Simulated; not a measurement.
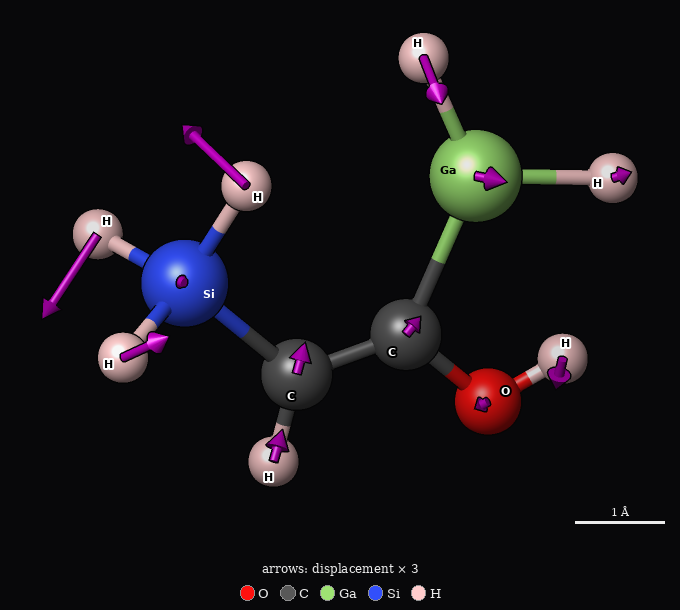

This is a relaxation of C2H7GaOSi. The starting structure is drawn; purple arrows show the displacements, 3 times their true length. The two geometries are superimposed by the best rigid fit.

A ball-and-stick model, seen at a tilt.

The start comes from GFN2-xTB.

These are results of an electronic-structure code, RKS PBE0-D4/def2-TZVP, not measurements. (force threshold 0.005 eV/Å; at most 150 steps)

Question: What did the optimiser do to the structure, and how much energy did it gain?

Answer: After 14 geometry steps the energy has fallen by 9.65 kJ/mol. Largest force component: 0.93 eV/Å at the start, 0.0033 eV/Å at the end. The largest move after the best rigid fit is that of an H atom, 0.43 Å. Largest moves by element: H 0.43 Å, Ga 0.14 Å, C 0.13 Å, O 0.07 Å, Si 0.05 Å. Near-neighbour distances that change, for instance: Ga–Si 3.576 → 3.693 Å, C–Ga 2.017 → 1.976 Å, Ga–H 1.620 → 1.581 Å, C–Si 1.871 → 1.846 Å. Among the angles between lasting bonds that change: C–C–Si 121.3° → 127.8°, C–Ga–H 134.0° → 127.6°, O–C–Ga 109.7° → 114.6°. The run took 52 s on 4 threads of INTEL XEON PLATINUM 8581C @ 2.10GHz, with other jobs on the host.

Hardware used: 4 threads of Intel Xeon Platinum 8581C. The machine was shared with other jobs. The program was a development build.
